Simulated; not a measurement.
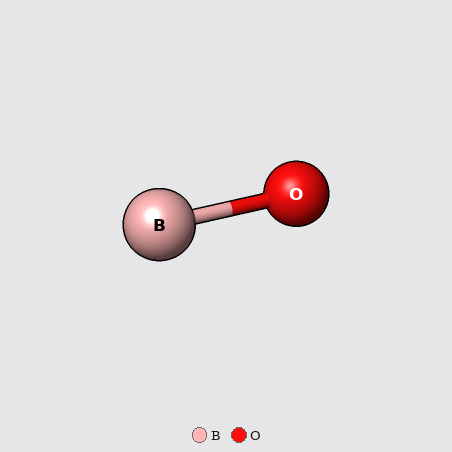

The picture shows the input geometry.

The calculation was set up as follows.

```yaml
crystal:
  periodic: [false, false, false]
  atoms:
    - {symbol: B, position_ang: [0.512499, -0.168195, 0.263372]}
    - {symbol: O, position_ang: [-0.512499, 0.168195, -0.263372]}
basis:
  gaussian: {orbitals: def2-SVP}
magnetization: {spin_polarized: true, initial_magnetization: 1}
hamiltonian: {xc: {name: r2SCAN}, dispersion: d3bjatm}
md: {timestep: 1 fs, n_steps: 20, ensemble: nve, temperature: 1000, initial_velocities: maxwell_boltzmann, seed: 0}
```

Command:

```sh
dft run in.yaml --threads 2 --pin off --events-out ev --progress --plain --max-ram 32768MiB --backend cpu
```

Output (its end):

```
mean field -2718.34104293 eV, -99.8971907699 hartree, gradient 4.2e-5 eV, S^2 0.767868; 0 other end points of the search recorded, 0 dependent functions left out
the calculation of the forces begins
reference -2718.34105089 eV, -99.8971910623 hartree; 7, 6 occupied and 21, 22 virtual orbitals, 297 factors
md step    19: t =    19.00 fs  T =   820.2 K  F+E_penalty+E_count = -2718.34399623 eV  E_kin = 0.035339 eV  conserved = -2718.30865745 eV  (29 SCF iters)
these checks for a lower state are left out or cut short: starts, cluster_reference, orbital_swaps, neighbouring_geometries, increment
297 factors; their error is unknown
mean field -2718.32551091 eV, -99.8966199789 hartree, gradient 4.3e-5 eV, S^2 0.768360; 0 other end points of the search recorded, 0 dependent functions left out
the calculation of the forces begins
reference -2718.32551885 eV, -99.8966202707 hartree; 7, 6 occupied and 21, 22 virtual orbitals, 297 factors
297 factors; their error is unknown
mean field -2718.32551091 eV, -99.8966199789 hartree, gradient 4.3e-5 eV, S^2 0.768360; 1 other end points of the search recorded, 0 dependent functions left out
the calculation of the forces begins
reference -2718.32551885 eV, -99.8966202707 hartree; 7, 6 occupied and 21, 22 virtual orbitals, 297 factors
md step    20: t =    20.00 fs  T =   471.1 K  F+E_penalty+E_count = -2718.32846418 eV  E_kin = 0.020298 eV  conserved = -2718.30816655 eV  (31 SCF iters)
Total energy: -2718.32847212 eV, -99.8967288013 hartree
Atom 0 at     0.528322    -0.173388     0.271504 Å, force    -1.733217     0.568817    -0.890696 eV/Å
Atom 1 at    -0.523190     0.171704    -0.268866 Å, force     1.733217    -0.568817     0.890696 eV/Å
Dipole moment:     0.386442    -0.126825     0.198591 e Å
```

The calculation finished and met its thresholds.

The calculation behind this (2 atoms in its input) took 9.5 s on 2 threads of AMD EPYC 7R13. The host was shared, so the time is rough. The program was a development build.
